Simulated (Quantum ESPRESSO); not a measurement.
## Wannier-interpolated electron–phonon scattering in HfN (Fm-3m)

Aim: the electron–phonon coupling and the phonon-limited resistivity of HfN (Fm-3m), by Wannier interpolation to fine meshes.

Calculated with Quantum ESPRESSO 7.5; DFT PBE, scalar-relativistic, plane waves, PseudoDojo 0.4.1 norm-conserving pseudopotentials.

## 1. Starting point

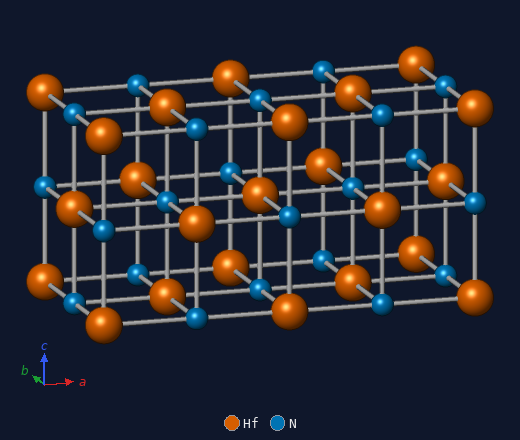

Start, viewed slightly off an axis; hafnium orange, nitrogen blue. 2×1×1 cells are drawn. This picture shows the conventional cell, with its axes. Some periodic images of atoms are drawn too.

## 2. Relaxation

The cell is relaxed under the functional used for all that follows.

The input, relax.in:

```
 &control
    calculation='vc-relax',
    prefix='x',
    outdir='./tmp',
    pseudo_dir='./pseudo',
    tprnfor=.true.,
    tstress=.true.,
    etot_conv_thr=1.0d-05,
    forc_conv_thr=4.0d-04,
 /
 &system
    ibrav=0,
    nat=2,
    ntyp=2,
    ecutwfc=84.0,
    occupations='smearing',
    smearing='mv',
    degauss=0.02,
 /
 &electrons
    conv_thr=1.0d-11,
 /
 &ions
 /
 &cell
    press_conv_thr=0.4,
 /
ATOMIC_SPECIES
 Hf    178.4900  Hf.upf
 N      14.0070  N.upf
CELL_PARAMETERS angstrom
     0.000000000    2.256000000    2.256000000
     2.256000000    0.000000000    2.256000000
     2.256000000    2.256000000    0.000000000
ATOMIC_POSITIONS crystal
 Hf     0.000000000   0.000000000   0.000000000
 N      0.500000000   0.500000000   0.500000000
K_POINTS automatic
 9 9 9 0 0 0
```

Started as:

```bash
$ OMP_NUM_THREADS=1 mpirun -n 8 pw.x -nk 8 -in relax.in > relax.out
```

Output:

```text
Program PWSCF v.7.5

     This program is part of the open-source Quantum ESPRESSO suite
     for quantum simulation of materials; please cite
         "P. Giannozzi et al., J. Phys.:Condens. Matter 21 395502 (2009);
         "P. Giannozzi et al., J. Phys.:Condens. Matter 29 465901 (2017);
         "P. Giannozzi et al., J. Chem. Phys. 152 154105 (2020);
     in publications or presentations arising from this work. More details at

     Message from routine setup:
     using ibrav=0 with symmetry is DISCOURAGED, use correct ibrav instead

     G-vector sticks info
     --------------------
     sticks:   dense  smooth     PW     G-vecs:    dense   smooth      PW
     Sum         847     847    253                16145    16145    2733

     Using Slab Decomposition

     bravais-lattice index     =            0
     lattice parameter (alat)  =       6.0291  a.u.
     unit-cell volume          =     154.9687 (a.u.)^3
     number of atoms/cell      =            2
     number of atomic types    =            2
     number of electrons       =        17.00
     number of Kohn-Sham states=           13
     kinetic-energy cutoff     =      84.0000  Ry
     charge density cutoff     =     336.0000  Ry
     scf convergence threshold =      1.0E-11
     mixing beta               =       0.7000
     number of iterations used =            8  plain     mixing
     energy convergence thresh.=      1.0E-05
     force convergence thresh. =      4.0E-04
     press convergence thresh. =      4.0E-01
     Exchange-correlation= PBE
                           (   1   4   3   4   0   0   0)
     nstep                     =           50

     celldm(1)=   6.029107  celldm(2)=   0.000000  celldm(3)=   0.000000
     celldm(4)=   0.000000  celldm(5)=   0.000000  celldm(6)=   0.000000

     crystal axes: (cart. coord. in units of alat)
               a(1) = (   0.000000   0.707107   0.707107 )
               a(2) = (   0.707107   0.000000   0.707107 )
               a(3) = (   0.707107   0.707107   0.000000 )
[...]
estimated scf accuracy    <       0.00001224 Ry
     estimated scf accuracy    <       0.00000041 Ry
     estimated scf accuracy    <          1.0E-09 Ry
     estimated scf accuracy    <          3.6E-10 Ry
     estimated scf accuracy    <          2.2E-10 Ry
     number of Kohn-Sham states=           13
     number of k points=    35  Marzari-Vanderbilt smearing, width (Ry)=  0.0200
     estimated scf accuracy    <       0.52654095 Ry
     estimated scf accuracy    <       0.99668216 Ry
     estimated scf accuracy    <       0.00282365 Ry
     estimated scf accuracy    <       0.00317309 Ry
     estimated scf accuracy    <       0.00044481 Ry
     estimated scf accuracy    <       0.00003738 Ry
     estimated scf accuracy    <       0.00000105 Ry
     estimated scf accuracy    <       0.00000011 Ry
     estimated scf accuracy    <       0.00000004 Ry
     estimated scf accuracy    <          1.3E-10 Ry
     estimated scf accuracy    <          6.0E-11 Ry
     estimated scf accuracy    <          1.8E-12 Ry
     estimated scf accuracy    <          1.4E-13 Ry
     the Fermi energy is    18.4658 ev
!    total energy              =    -133.82586221 Ry
     estimated scf accuracy    <          3.4E-14 Ry
     convergence has been achieved in  14 iterations
          total   stress  (Ry/bohr**3)                   (kbar)     P=        0.06
   JOB DONE.
```

The job ended after 12 s (8 MPI ranks of Arm Neoverse V2, shared host; 94 s of CPU time).

This step gave:

```yaml
free_energy: -1820.7936 eV
pressure: 0.006000 GPa
volume_per_atom: 11.73 Å³/atom
```

The volume ends at 11.73 Å³ an atom, +2.1 % from the start.

## 3. Ground state

Linear response needs a tightly converged ground state.

The input, scf.in:

```
 &control
    calculation='scf',
    prefix='x',
    outdir='./tmp',
    pseudo_dir='./pseudo',
    tprnfor=.true.,
    tstress=.true.,
 /
 &system
    ibrav=0,
    nat=2,
    ntyp=2,
    ecutwfc=84.0,
    occupations='smearing',
    smearing='mv',
    degauss=0.02,
 /
 &electrons
    conv_thr=1.0d-12,
 /
ATOMIC_SPECIES
 Hf    178.4900  Hf.upf
 N      14.0070  N.upf
CELL_PARAMETERS angstrom
     0.000000000    2.271886400    2.271886400
     2.271886400    0.000000000    2.271886400
     2.271886400    2.271886400    0.000000000
ATOMIC_POSITIONS crystal
 Hf     0.000000000   0.000000000   0.000000000
 N      0.500000000   0.500000000   0.500000000
K_POINTS automatic
 9 9 9 0 0 0
```

Started as:

```bash
$ OMP_NUM_THREADS=1 mpirun -n 8 pw.x -nk 8 -in scf.in > scf.out
```

Output:

```text
[banner, memory and clock lines left out]
[...]
number of Kohn-Sham states=           13
     number of k points=    35  Marzari-Vanderbilt smearing, width (Ry)=  0.0200
     estimated scf accuracy    <       0.54313024 Ry
     estimated scf accuracy    <       1.04903102 Ry
     estimated scf accuracy    <       0.00370359 Ry
     estimated scf accuracy    <       0.00202619 Ry
     estimated scf accuracy    <       0.00011570 Ry
     estimated scf accuracy    <       0.00002423 Ry
     estimated scf accuracy    <       0.00001599 Ry
     estimated scf accuracy    <       0.00000060 Ry
     estimated scf accuracy    <          9.3E-09 Ry
     estimated scf accuracy    <          3.1E-10 Ry
     estimated scf accuracy    <          4.7E-10 Ry
     estimated scf accuracy    <          7.0E-12 Ry
     the Fermi energy is    18.4658 ev
!    total energy              =    -133.82586221 Ry
     estimated scf accuracy    <          3.4E-13 Ry
     convergence has been achieved in  13 iterations
          total   stress  (Ry/bohr**3)                   (kbar)     P=        0.06
```

It took 3.7 s on 8 MPI ranks; 28 s of CPU time.

Numbers from this step:

```yaml
fermi_energy: 18.47 eV
```

The Fermi level lies at 18.47 eV and the pressure is 0.0060 GPa.

(Continued in part 2 of 5.)

[The logs of pw.x and epw.x are selected lines.]

[Logs are printed without paths, hosts, clocks, repeated set-up lines and the standing remarks that a program may print on its own settings, such as how far it seeks lower states.]

[Hosts, paths, dates, database ids (printed as entryN), source tags and the programs' standing remarks are cut or masked in the printed files.]
